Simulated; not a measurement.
# Transmission over the surface Brillouin zone: Σ11(113) grain boundary in fcc Al

Electrons pass Σ11(113) grain boundary in fcc Al along the stacking direction (PBE). Each point is one wave vector in the plane, which is kept on the way through; one spin is counted, at the Fermi level. The mesh has 22 × 22 points.

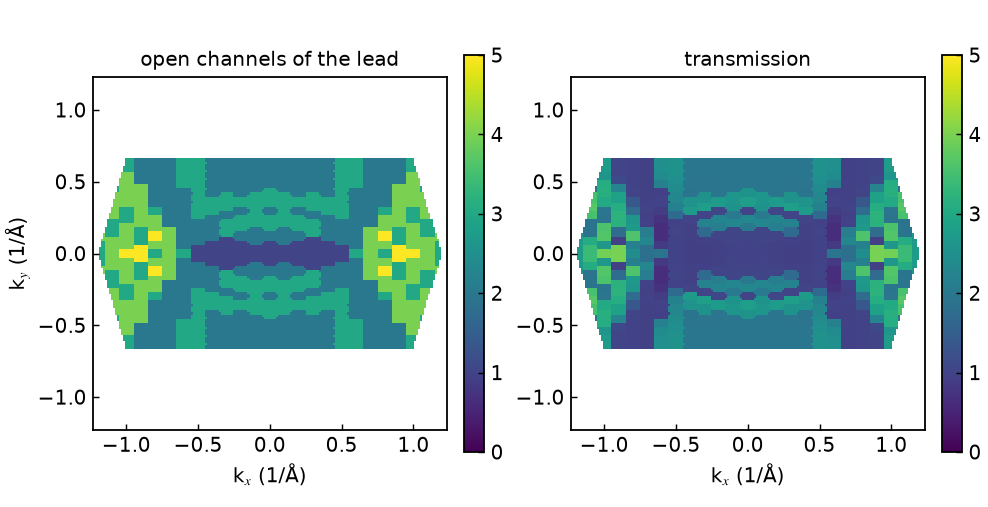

Averaged over the zone the lead offers 2.64 channels a cell and 1.9 pass, 72 %.

Unless a measurement is named, the values are calculated.

The run (SCF and transmission, PBE, Al, 36 atoms, k-mesh 9×9×1, cutoff 420 eV) took 3 min on 4 threads of Arm Neoverse V2, shared host.
